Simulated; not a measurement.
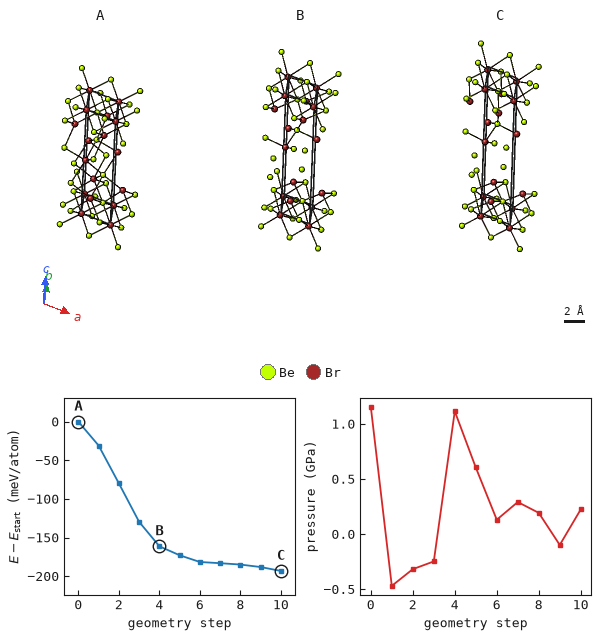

Frames of a relaxation of crystalline BeBr (a generated structure, set up in P1) (coarse preliminary run), marked on the history of the run. A ball-and-stick model of the cell of the calculation, seen from a free direction.

Computed with DFT PBE, scalar-relativistic, plane waves, PAW. Set-up: plane-wave cutoff 420 eV; k-point mesh 9 × 9 × 2; occupations gaussian; smearing width 0.2 eV; no spin polarisation; cell and atoms relaxed; force threshold 0.025 eV/Å; at most 60 steps.

Question: What happens along the run?

Answer: The run was cut off at its time limit before the relaxation converged, so the last structure is only a point on the way. Over 10 geometry steps the energy falls by 193 meV per atom. The largest force component goes from 0.34 to 0.15 eV/Å. The pressure goes from 1.16 to 0.22 GPa. The largest move relative to the cell is that of a Br atom, 1.04 Å along [1 0 −2]. Largest moves by element: Br 1.04 Å, Be 0.45 Å. The drawn cell changes as follows: a 3.653 → 3.584 Å (−1.9 %), b 3.680 → 3.484 Å (−5.3 %), c 12.829 → 15.412 Å (+20.1 %), α 91.7° → 88.4°, β 87.1° → 90.0°, γ 120.8° → 120.2°; the volume changes by +12.4 %. Some distances before and after: Be–Br 2.455 → 3.522 Å, Be–Br 2.661 → 3.708 Å, Be–Br 2.762 → 3.750 Å, Be–Br 2.779 → 3.726 Å. Bonds break: Be–Br (2.46 → 3.52 Å). Bond angles that change, for instance: Be–Br–Be 78.2° → 114.2°, Br–Be–Br 172.8° → 142.3°, Br–Be–Br 177.3° → 152.3°. The space group stays P1 (No. 1). Cost: 5.5 min on 1 thread of Arm Neoverse V2, on a shared host, peak memory 0.52 GiB. From step 0 to 4: a Br atom moves most (0.79 Å), volume +5.0 %, energy −161 meV per atom. From step 4 to 10: a Br atom moves most (0.60 Å), volume +7.0 %, energy −31.9 meV per atom.

| step | E − E(0), meV/atom | largest force component, eV/Å | pressure, GPa | volume, Å³/atom |
| --- | --- | --- | --- | --- |
| 0 | 0.00 | 0.3430 | 1.16 | 18.487 |
| 1 | -30.89 | 0.8234 | -0.47 | 19.153 |
| 2 | -79.85 | 0.7807 | -0.32 | 19.210 |
| 3 | -129.68 | 0.5360 | -0.25 | 19.444 |
| 4 | -161.30 | 0.3017 | 1.11 | 19.412 |
| 5 | -172.90 | 0.1767 | 0.60 | 19.833 |
| 6 | -181.61 | 0.1199 | 0.13 | 20.123 |
| 7 | -183.17 | 0.1880 | 0.29 | 20.631 |
| 8 | -184.92 | 0.1276 | 0.19 | 20.571 |
| 9 | -188.15 | 0.1751 | -0.10 | 20.675 |
| 10 | -193.19 | 0.1499 | 0.22 | 20.776 |
